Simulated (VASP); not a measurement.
**H: molecular dynamics (part 1 of 6)**

- system: H (disordered cell, 16 atoms in the cell)
- method: Kohn-Sham DFT of a periodic cell, PBE with D3(BJ), VASP PAW PBE potentials, recommended, no spin polarisation (VASP 6.6.1)

It belongs to a series of runs on one base structure; here: dynamics from the start.

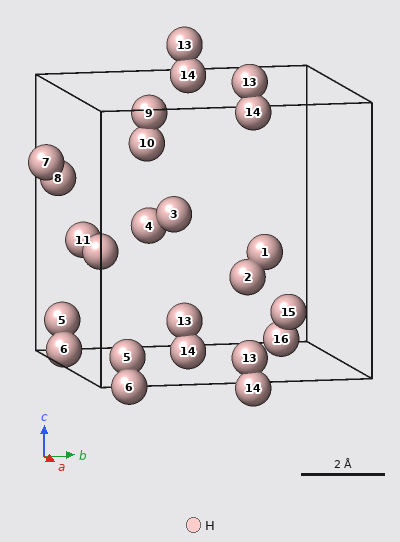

Figure 1. The structure as given in the input (spheres-only view of the cell of the calculation, seen slightly off an axis; atoms are numbered from 1 in the order of the input).

**INCAR**
```
PREC = Accurate ; ENCUT = 520
EDIFF = 1E-5 ; ISMEAR = -1
SIGMA = 0.02 ; LREAL = Auto
LASPH = T ; NELM = 100
ALGO = Normal ; ISIF = 2
LWAVE = F ; LCHARG = F
GGA = PE ; IVDW = 12
NBANDS = 22 ; IBRION = 0
NSW = 40 ; POTIM = 0.5
TEBEG = 400.0 ; TEEND = 400.0
ISYM = 0 ; NELMIN = 4
RANDOM_SEED = 332632 0 0 ; MDALGO = 3
LANGEVIN_GAMMA = 20
```

**KPOINTS**
```
regular mesh
0
Gamma
  1 1 1
```

**POSCAR**
```
H
1.0
    6.7824230000      0.0000000000      0.0000000000
    0.0000000000      6.7824230000      0.0000000000
    0.0000000000      0.0000000000      6.7824230000
H
16
Direct
    0.3631940200      0.7577026000      0.3807482400
    0.3756912200      0.6910699900      0.2936602000
    0.3022466100      0.4368911600      0.5196548700
    0.2393686800      0.3599057200      0.4728295700
    0.9640213900      0.1062779300      0.1025587800
    1.0069643600      0.1025871900      0.0011582600
    0.0926916400      0.0160427600      0.6932171200
    0.0282674800      0.0753549100      0.6261985600
    0.3731180200      0.3287623700      0.9001333300
    0.3763457400      0.3191687400      0.7903722000
    0.3773299000      0.0843533400      0.4489186300
    0.4753504000      0.1236053100      0.4180624100
    0.9998534300      0.5487974000      0.0893323500
    1.0155113800      0.5580544900     -0.0186094700
    0.7884305200      0.7428691000      0.2214883000
    0.7509221000      0.7248663900      0.1201374400
```

Hardware: 1 thread of Intel Xeon (Granite Rapids), 64 GiB of memory available, shared host.

Launched with:
```bash
cat potpaw_PBE.64/H/POTCAR > POTCAR
mpirun -np 1 vasp_gam > vasp.out
```

**OSZICAR**
```
N       E                     dE             d eps       ncg     rms          rms(c)
DAV:   1     0.357488732963E+02    0.35749E+02   -0.52999E+03    44   0.502E+02
DAV:   2    -0.489420993547E+02   -0.84691E+02   -0.80933E+02    66   0.111E+02
DAV:   3    -0.587990703460E+02   -0.98570E+01   -0.98338E+01    56   0.404E+01
DAV:   4    -0.588826443923E+02   -0.83574E-01   -0.83559E-01    50   0.476E+00
DAV:   5    -0.588832225082E+02   -0.57812E-03   -0.57811E-03    64   0.399E-01    0.126E+01
DAV:   6    -0.556060133154E+02    0.32772E+01   -0.11415E+00    50   0.386E+00    0.695E+00
DAV:   7    -0.538508792284E+02    0.17551E+01   -0.28522E+00    50   0.627E+00    0.834E-01
DAV:   8    -0.538987657515E+02   -0.47887E-01   -0.56181E-02    50   0.102E+00    0.615E-01
DAV:   9    -0.538852488717E+02    0.13517E-01   -0.21395E-02    56   0.540E-01    0.103E-01
DAV:  10    -0.538870205089E+02   -0.17716E-02   -0.86649E-04    50   0.168E-01    0.221E-02
DAV:  11    -0.538871505077E+02   -0.13000E-03   -0.19638E-04    56   0.844E-02    0.179E-02
DAV:  12    -0.538871226190E+02    0.27889E-04   -0.34781E-05    56   0.379E-02    0.855E-03
DAV:  13    -0.538871247630E+02   -0.21440E-05   -0.10501E-05    56   0.167E-02
      1 T=   400. E= -.53244136E+02 F= -.54070685E+02 E0= -.54070685E+02  EK= 0.82655E+00 SP= 0.00E+00 SK= 0.00E+00
       N       E                     dE             d eps       ncg     rms          rms(c)
DAV:   1    -0.538531690992E+02    0.33954E-01   -0.13308E+00    56   0.621E+00    0.416E-01
DAV:   2    -0.538547840909E+02   -0.16150E-02   -0.37081E-02    56   0.973E-01    0.324E-01
DAV:   3    -0.538530406413E+02    0.17434E-02   -0.26206E-03    56   0.290E-01    0.569E-02
DAV:   4    -0.538531565204E+02   -0.11588E-03   -0.14173E-03    56   0.163E-01    0.210E-02
DAV:   5    -0.538531551553E+02    0.13651E-05   -0.34686E-05    56   0.293E-02
      2 T=   387. E= -.53237671E+02 F= -.54037359E+02 E0= -.54037359E+02  EK= 0.79969E+00 SP= 0.00E+00 SK= 0.00E+00
       N       E                     dE             d eps       ncg     rms          rms(c)
DAV:   1    -0.537696269256E+02    0.83530E-01   -0.47383E-02    56   0.140E+00    0.984E-02
DAV:   2    -0.537702820604E+02   -0.65513E-03   -0.76785E-03    50   0.419E-01    0.672E-02
DAV:   3    -0.537702494373E+02    0.32623E-04   -0.66874E-05    56   0.407E-02    0.409E-02
DAV:   4    -0.537702371159E+02    0.12321E-04   -0.48726E-05    44   0.377E-02    0.553E-03
DAV:   5    -0.537702386682E+02   -0.15524E-05   -0.13570E-05    56   0.185E-02
      3 T=   348. E= -.53236215E+02 F= -.53956677E+02 E0= -.53956677E+02  EK= 0.72046E+00 SP= 0.00E+00 SK= 0.00E+00
       N       E                     dE             d eps       ncg     rms          rms(c)
DAV:   1    -0.536892417638E+02    0.80995E-01   -0.46516E-02    56   0.132E+00    0.972E-02
DAV:   2    -0.536896129335E+02   -0.37117E-03   -0.50068E-03    50   0.348E-01    0.592E-02
DAV:   3    -0.536895812731E+02    0.31660E-04   -0.83875E-05    64   0.454E-02    0.286E-02
DAV:   4    -0.536895755093E+02    0.57638E-05   -0.28231E-05    50   0.279E-02
      4 T=   304. E= -.53250802E+02 F= -.53879154E+02 E0= -.53879154E+02  EK= 0.62835E+00 SP= 0.00E+00 SK= 0.00E+00
       N       E                     dE             d eps       ncg     rms          rms(c)
DAV:   1    -0.536567886145E+02    0.32793E-01   -0.42881E-02    44   0.124E+00    0.876E-02
DAV:   2    -0.536571175135E+02   -0.32890E-03   -0.43353E-03    56   0.299E-01    0.633E-02
DAV:   3    -0.536570760047E+02    0.41509E-04   -0.81954E-05    64   0.465E-02    0.353E-02
DAV:   4    -0.536570596073E+02    0.16397E-04   -0.44215E-05    56   0.402E-02    0.487E-03
DAV:   5    -0.536570614151E+02   -0.18078E-05   -0.18133E-05    48   0.213E-02
      5 T=   277. E= -.53274558E+02 F= -.53848461E+02 E0= -.53848461E+02  EK= 0.57390E+00 SP= 0.00E+00 SK= 0.00E+00
       N       E                     dE             d eps       ncg     rms          rms(c)
DAV:   1    -0.536790834654E+02   -0.22024E-01   -0.31283E-02    56   0.114E+00    0.699E-02
DAV:   2    -0.536794240524E+02   -0.34059E-03   -0.40082E-03    56   0.306E-01    0.582E-02
DAV:   3    -0.536793937580E+02    0.30294E-04   -0.49054E-05    56   0.339E-02    0.373E-02
DAV:   4    -0.536793762156E+02    0.17542E-04   -0.43357E-05    56   0.354E-02    0.565E-03
DAV:   5    -0.536793776626E+02   -0.14470E-05   -0.14048E-05    56   0.184E-02
      6 T=   286. E= -.53279488E+02 F= -.53870522E+02 E0= -.53870522E+02  EK= 0.59103E+00 SP= 0.00E+00 SK= 0.00E+00
       N       E                     dE             d eps       ncg     rms          rms(c)
DAV:   1    -0.537334482156E+02   -0.54072E-01   -0.32514E-02    56   0.114E+00    0.740E-02
DAV:   2    -0.537338163063E+02   -0.36809E-03   -0.43225E-03    44   0.325E-01    0.539E-02
DAV:   3    -0.537337901655E+02    0.26141E-04   -0.35460E-05    56   0.343E-02    0.340E-02
DAV:   4    -0.537337752074E+02    0.14958E-04   -0.37978E-05    56   0.391E-02    0.349E-03
DAV:   5    -0.537337774323E+02   -0.22249E-05   -0.21291E-05    48   0.223E-02
      7 T=   309. E= -.53282991E+02 F= -.53922647E+02 E0= -.53922647E+02  EK= 0.63966E+00 SP= 0.00E+00 SK= 0.00E+00
       N       E                     dE             d eps       ncg     rms          rms(c)
DAV:   1    -0.538064016652E+02   -0.72626E-01   -0.33407E-02    44   0.123E+00    0.734E-02
DAV:   2    -0.538071077732E+02   -0.70611E-03   -0.75495E-03    44   0.405E-01    0.666E-02
DAV:   3    -0.538070773787E+02    0.30394E-04   -0.40735E-05    56   0.336E-02    0.508E-02
DAV:   4    -0.538070381992E+02    0.39180E-04   -0.64366E-05    50   0.486E-02    0.694E-03
DAV:   5    -0.538070420419E+02   -0.38427E-05   -0.41580E-05    56   0.286E-02
      8 T=   333. E= -.53305065E+02 F= -.53992973E+02 E0= -.53992973E+02  EK= 0.68791E+00 SP= 0.00E+00 SK= 0.00E+00
       N       E                     dE             d eps       ncg     rms          rms(c)
DAV:   1    -0.538598914501E+02   -0.52853E-01   -0.31024E-02    60   0.125E+00    0.765E-02
DAV:   2    -0.538605858629E+02   -0.69441E-03   -0.75794E-03    44   0.429E-01    0.608E-02
DAV:   3    -0.538605575576E+02    0.28305E-04   -0.43632E-05    56   0.366E-02    0.428E-02
DAV:   4    -0.538605320106E+02    0.25547E-04   -0.46082E-05    50   0.419E-02    0.594E-03
DAV:   5    -0.538605347223E+02   -0.27117E-05   -0.27943E-05    56   0.250E-02
      9 T=   351. E= -.53318700E+02 F= -.54044584E+02 E0= -.54044584E+02  EK= 0.72588E+00 SP= 0.00E+00 SK= 0.00E+00
       N       E                     dE             d eps       ncg     rms          rms(c)
DAV:   1    -0.538703884399E+02   -0.98564E-02   -0.31871E-02    72   0.126E+00    0.718E-02
DAV:   2    -0.538711458101E+02   -0.75737E-03   -0.79944E-03    50   0.446E-01    0.655E-02
DAV:   3    -0.538711160498E+02    0.29760E-04   -0.32679E-05    56   0.342E-02    0.504E-02
DAV:   4    -0.538710797212E+02    0.36329E-04   -0.76024E-05    50   0.551E-02    0.460E-03
DAV:   5    -0.538710845053E+02   -0.47841E-05   -0.48012E-05    56   0.311E-02
     10 T=   358. E= -.53314633E+02 F= -.54054383E+02 E0= -.54054383E+02  EK= 0.73975E+00 SP= 0.00E+00 SK= 0.00E+00
       N       E                     dE             d eps       ncg     rms          rms(c)
DAV:   1    -0.538342324418E+02    0.36847E-01   -0.50953E-02    56   0.152E+00    0.100E-01
DAV:   2    -0.538350286000E+02   -0.79616E-03   -0.91806E-03    50   0.485E-01    0.761E-02
DAV:   3    -0.538349815466E+02    0.47053E-04   -0.89890E-05    64   0.502E-02    0.496E-02
DAV:   4    -0.538349517213E+02    0.29825E-04   -0.62641E-05    50   0.483E-02    0.802E-03
DAV:   5    -0.538349547595E+02   -0.30382E-05   -0.32862E-05    56   0.279E-02
     11 T=   345. E= -.53304916E+02 F= -.54018290E+02 E0= -.54018290E+02  EK= 0.71337E+00 SP= 0.00E+00 SK= 0.00E+00
       N       E                     dE             d eps       ncg     rms          rms(c)
DAV:   1    -0.537718929236E+02    0.63059E-01   -0.39034E-02    52   0.136E+00    0.850E-02
DAV:   2    -0.537725559188E+02   -0.66300E-03   -0.74698E-03    44   0.434E-01    0.618E-02
DAV:   3    -0.537725284266E+02    0.27492E-04   -0.63806E-05    56   0.420E-02    0.409E-02
DAV:   4    -0.537725099759E+02    0.18451E-04   -0.41606E-05    50   0.393E-02    0.680E-03
DAV:   5    -0.537725120962E+02   -0.21203E-05   -0.22275E-05    44   0.230E-02
     12 T=   312. E= -.53311511E+02 F= -.53955946E+02 E0= -.53955946E+02  EK= 0.64444E+00 SP= 0.00E+00 SK= 0.00E+00
       N       E                     dE             d eps       ncg     rms          rms(c)
DAV:   1    -0.537303959968E+02    0.42114E-01   -0.76469E-02    44   0.154E+00    0.136E-01
DAV:   2    -0.537307842390E+02   -0.38824E-03   -0.64726E-03    44   0.379E-01    0.950E-02
DAV:   3    -0.537306873672E+02    0.96872E-04   -0.30963E-04    56   0.871E-02    0.435E-02
DAV:   4    -0.537306659355E+02    0.21432E-04   -0.70967E-05    56   0.525E-02    0.939E-03
DAV:   5    -0.537306693496E+02   -0.34141E-05   -0.38032E-05    56   0.308E-02
     13 T=   285. E= -.53324836E+02 F= -.53913992E+02 E0= -.53913992E+02  EK= 0.58916E+00 SP= 0.00E+00 SK= 0.00E+00
       N       E                     dE             d eps       ncg     rms          rms(c)
DAV:   1    -0.537555541439E+02   -0.24888E-01   -0.85562E-02    58   0.169E+00    0.134E-01
DAV:   2    -0.537559970326E+02   -0.44289E-03   -0.67944E-03    44   0.385E-01    0.991E-02
DAV:   3    -0.537558821123E+02    0.11492E-03   -0.21404E-04    64   0.775E-02    0.500E-02
DAV:   4    -0.537558546561E+02    0.27456E-04   -0.13797E-04    58   0.674E-02    0.630E-03
DAV:   5    -0.537558579392E+02   -0.32831E-05   -0.31171E-05    50   0.273E-02
     14 T=   294. E= -.53331557E+02 F= -.53938668E+02 E0= -.53938668E+02  EK= 0.60711E+00 SP= 0.00E+00 SK= 0.00E+00
       N       E                     dE             d eps       ncg     rms          rms(c)
DAV:   1    -0.538236396133E+02   -0.67785E-01   -0.34388E-02    56   0.128E+00    0.783E-02
DAV:   2    -0.538244376922E+02   -0.79808E-03   -0.86834E-03    50   0.445E-01    0.739E-02
DAV:   3    -0.538244011461E+02    0.36546E-04   -0.69288E-05    64   0.439E-02    0.561E-02
DAV:   4    -0.538243540593E+02    0.47087E-04   -0.52704E-05    56   0.551E-02    0.143E-02
DAV:   5    -0.538243582123E+02   -0.41530E-05   -0.70085E-05    56   0.394E-02
     15 T=   334. E= -.53316396E+02 F= -.54006256E+02 E0= -.54006256E+02  EK= 0.68986E+00 SP= 0.00E+00 SK= 0.00E+00
       N       E                     dE             d eps       ncg     rms          rms(c)
DAV:   1    -0.538866678045E+02   -0.62314E-01   -0.27670E-02    72   0.128E+00    0.786E-02
DAV:   2    -0.538876193497E+02   -0.95155E-03   -0.10060E-02    44   0.477E-01    0.676E-02
DAV:   3    -0.538875863883E+02    0.32961E-04   -0.45573E-05    56   0.368E-02    0.512E-02
DAV:   4    -0.538875481998E+02    0.38189E-04   -0.73173E-05    56   0.510E-02    0.696E-03
DAV:   5    -0.538875515434E+02   -0.33436E-05   -0.36770E-05    56   0.300E-02
     16 T=   366. E= -.53312494E+02 F= -.54068638E+02 E0= -.54068638E+02  EK= 0.75614E+00 SP= 0.00E+00 SK= 0.00E+00
       N       E                     dE             d eps       ncg     rms          rms(c)
DAV:   1    -0.539044856449E+02   -0.16937E-01   -0.26822E-02    66   0.134E+00    0.735E-02
DAV:   2    -0.539056087018E+02   -0.11231E-02   -0.11620E-02    44   0.515E-01    0.696E-02
DAV:   3    -0.539055781109E+02    0.30591E-04   -0.43462E-05    56   0.379E-02    0.550E-02
DAV:   4    -0.539055342845E+02    0.43826E-04   -0.61061E-05    50   0.537E-02    0.100E-02
DAV:   5    -0.539055395979E+02   -0.53134E-05   -0.63700E-05    56   0.345E-02
     17 T=   384. E= -.53293028E+02 F= -.54086258E+02 E0= -.54086258E+02  EK= 0.79323E+00 SP= 0.00E+00 SK= 0.00E+00
       N       E                     dE             d eps       ncg     rms          rms(c)
DAV:   1    -0.538708543562E+02    0.34680E-01   -0.21966E-02    44   0.127E+00    0.842E-02
DAV:   2    -0.538716246511E+02   -0.77029E-03   -0.84455E-03    44   0.483E-01    0.570E-02
DAV:   3    -0.538716044627E+02    0.20188E-04   -0.48757E-05    64   0.355E-02    0.389E-02
DAV:   4    -0.538715915972E+02    0.12865E-04   -0.38159E-05    44   0.320E-02    0.615E-03
DAV:   5    -0.538715929536E+02   -0.13565E-05   -0.11963E-05    56   0.161E-02
     18 T=   384. E= -.53258311E+02 F= -.54052797E+02 E0= -.54052797E+02  EK= 0.79449E+00 SP= 0.00E+00 SK= 0.00E+00
       N       E                     dE             d eps       ncg     rms          rms(c)
DAV:   1    -0.538124479161E+02    0.59144E-01   -0.39160E-02    50   0.134E+00    0.956E-02
DAV:   2    -0.538129640692E+02   -0.51615E-03   -0.63088E-03    44   0.404E-01    0.669E-02
DAV:   3    -0.538129278235E+02    0.36246E-04   -0.12576E-04    64   0.571E-02    0.386E-02
DAV:   4    -0.538129105434E+02    0.17280E-04   -0.31984E-05    56   0.371E-02    0.939E-03
DAV:   5    -0.538129122278E+02   -0.16845E-05   -0.23477E-05    56   0.237E-02
     19 T=   353. E= -.53264974E+02 F= -.53995514E+02 E0= -.53995514E+02  EK= 0.73054E+00 SP= 0.00E+00 SK= 0.00E+00
       N       E                     dE             d eps       ncg     rms          rms(c)
DAV:   1    -0.537777968376E+02    0.35114E-01   -0.62884E-02    56   0.147E+00    0.115E-01
DAV:   2    -0.537782637890E+02   -0.46695E-03   -0.64332E-03    44   0.380E-01    0.820E-02
DAV:   3    -0.537781934359E+02    0.70353E-04   -0.14899E-04    64   0.603E-02    0.440E-02
DAV:   4    -0.537781696245E+02    0.23811E-04   -0.69254E-05    56   0.480E-02    0.614E-03
DAV:   5    -0.537781718687E+02   -0.22442E-05   -0.21340E-05    50   0.225E-02
     20 T=   342. E= -.53255588E+02 F= -.53962360E+02 E0= -.53962360E+02  EK= 0.70677E+00 SP= 0.00E+00 SK= 0.00E+00
       N       E                     dE             d eps       ncg     rms          rms(c)
DAV:   1    -0.537849189788E+02   -0.67494E-02   -0.57666E-02    56   0.144E+00    0.964E-02
DAV:   2    -0.537854193132E+02   -0.50033E-03   -0.61251E-03    44   0.370E-01    0.722E-02
DAV:   3    -0.537853759803E+02    0.43333E-04   -0.90752E-05    64   0.490E-02    0.448E-02
DAV:   4    -0.537853511990E+02    0.24781E-04   -0.51959E-05    56   0.464E-02    0.719E-03
DAV:   5    -0.537853541117E+02   -0.29127E-05   -0.30472E-05    56   0.274E-02
     21 T=   364. E= -.53216929E+02 F= -.53970372E+02 E0= -.53970372E+02  EK= 0.75344E+00 SP= 0.00E+00 SK= 0.00E+00
       N       E                     dE             d eps       ncg     rms          rms(c)
DAV:   1    -0.538228552619E+02   -0.37504E-01   -0.40654E-02    44   0.129E+00    0.846E-02
DAV:   2    -0.538234554578E+02   -0.60020E-03   -0.67770E-03    44   0.395E-01    0.653E-02
DAV:   3    -0.538234223632E+02    0.33095E-04   -0.52878E-05    64   0.390E-02    0.445E-02
DAV:   4    -0.538233963459E+02    0.26017E-04   -0.47091E-05    50   0.449E-02    0.686E-03
DAV:   5    -0.538233993669E+02   -0.30210E-05   -0.32887E-05    38   0.275E-02
     22 T=   393. E= -.53196216E+02 F= -.54008174E+02 E0= -.54008174E+02  EK= 0.81196E+00 SP= 0.00E+00 SK= 0.00E+00
       N       E                     dE             d eps       ncg     rms          rms(c)
DAV:   1    -0.538710580049E+02   -0.47662E-01   -0.40227E-02    56   0.139E+00    0.841E-02
DAV:   2    -0.538718160102E+02   -0.75801E-03   -0.83506E-03    44   0.461E-01    0.711E-02
DAV:   3    -0.538717795508E+02    0.36459E-04   -0.85417E-05    56   0.475E-02    0.504E-02
DAV:   4    -0.538717427721E+02    0.36779E-04   -0.57030E-05    56   0.470E-02    0.116E-02
DAV:   5    -0.538717448847E+02   -0.21126E-05   -0.36867E-05    44   0.298E-02
     23 T=   429. E= -.53168150E+02 F= -.54055201E+02 E0= -.54055201E+02  EK= 0.88705E+00 SP= 0.00E+00 SK= 0.00E+00
       N       E                     dE             d eps       ncg     rms          rms(c)
DAV:   1    -0.539055011601E+02   -0.33758E-01   -0.25959E-02    60   0.128E+00    0.729E-02
DAV:   2    -0.539062668621E+02   -0.76570E-03   -0.81887E-03    44   0.469E-01    0.575E-02
DAV:   3    -0.539062440113E+02    0.22851E-04   -0.38755E-05    64   0.364E-02    0.420E-02
DAV:   4    -0.539062210121E+02    0.22999E-04   -0.47566E-05    56   0.454E-02    0.550E-03
DAV:   5    -0.539062243359E+02   -0.33238E-05   -0.34057E-05    38   0.285E-02
     24 T=   464. E= -.53128952E+02 F= -.54088662E+02 E0= -.54088662E+02  EK= 0.95971E+00 SP= 0.00E+00 SK= 0.00E+00
       N       E                     dE             d eps       ncg     rms          rms(c)
DAV:   1    -0.539024861940E+02    0.37348E-02   -0.26850E-02    44   0.134E+00    0.721E-02
DAV:   2    -0.539034168743E+02   -0.93068E-03   -0.97279E-03    44   0.499E-01    0.603E-02
DAV:   3    -0.539033937220E+02    0.23152E-04   -0.36491E-05    64   0.341E-02    0.455E-02
DAV:   4    -0.539033688988E+02    0.24823E-04   -0.54852E-05    56   0.447E-02    0.579E-03
DAV:   5    -0.539033722947E+02   -0.33959E-05   -0.34090E-05    44   0.272E-02
     25 T=   465. E= -.53124005E+02 F= -.54086098E+02 E0= -.54086098E+02  EK= 0.96209E+00 SP= 0.00E+00 SK= 0.00E+00
       N       E                     dE             d eps       ncg     rms          rms(c)
DAV:   1    -0.538668251349E+02    0.36544E-01   -0.47330E-02    44   0.155E+00    0.954E-02
DAV:   2    -0.538678025848E+02   -0.97745E-03   -0.10756E-02    50   0.511E-01    0.733E-02
DAV:   3    -0.538677633051E+02    0.39280E-04   -0.58700E-05    64   0.405E-02    0.511E-02
DAV:   4    -0.538677331345E+02    0.30171E-04   -0.81206E-05    56   0.476E-02    0.552E-03
DAV:   5    -0.538677353906E+02   -0.22561E-05   -0.20533E-05    56   0.224E-02
     26 T=   440. E= -.53141625E+02 F= -.54051131E+02 E0= -.54051131E+02  EK= 0.90951E+00 SP= 0.00E+00 SK= 0.00E+00
       N       E                     dE             d eps       ncg     rms          rms(c)
DAV:   1    -0.538163675784E+02    0.51366E-01   -0.41460E-02    50   0.140E+00    0.942E-02
```

Run time: the PBE+D3(BJ) dynamics run behind this (16 atoms in its input) took 3 min of wall time on one MPI rank of Intel Xeon 6975P-C (Granite Rapids). The machine was shared with other jobs, which can slow a run.
